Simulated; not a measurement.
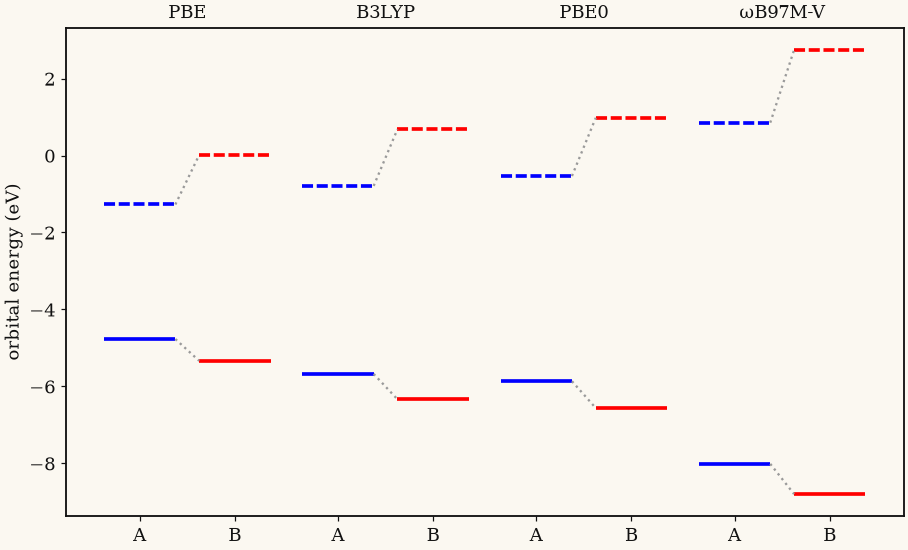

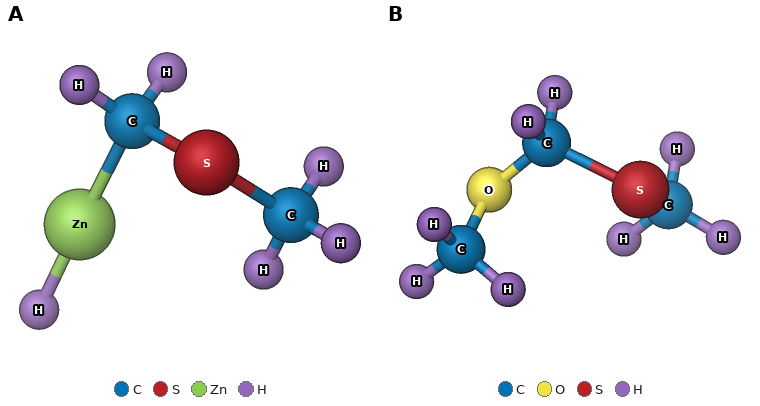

One change: A, C₂H₆SZn (SMILES CS[CH2][ZnH]), becomes B, C₃H₈OS (SMILES COCSC). ZnH on C is replaced by CH₃O (bound through O). HOMO (solid) and LUMO (dashed) computed in def2-TZVPP at PBE0-D4/def2-TZVP geometries, both minima by their frequencies, gas phase. Empty levels above zero depend strongly on the basis.

> What does the change do to HOMO and LUMO?

PBE: the HOMO falls by 0.57 eV, the LUMO rises by 1.29 eV, and the separation goes from 3.50 to 5.35 eV. B3LYP: the HOMO falls by 0.66 eV, the LUMO rises by 1.47 eV, and the separation goes from 4.89 to 7.02 eV. PBE0: the HOMO falls by 0.70 eV, the LUMO rises by 1.51 eV, and the separation goes from 5.33 to 7.54 eV. ωB97M-V: the HOMO falls by 0.78 eV, the LUMO rises by 1.89 eV, and the separation goes from 8.87 to 11.54 eV.

> Do the functionals agree on the effect?

They agree on the direction for both levels; the HOMO shift lies between −0.78 and −0.57 eV and the LUMO shift between 1.29 and 1.89 eV, while the separations themselves differ by up to 6.2 eV between functionals.

Known limits of this run: one conformer of each flexible molecule.
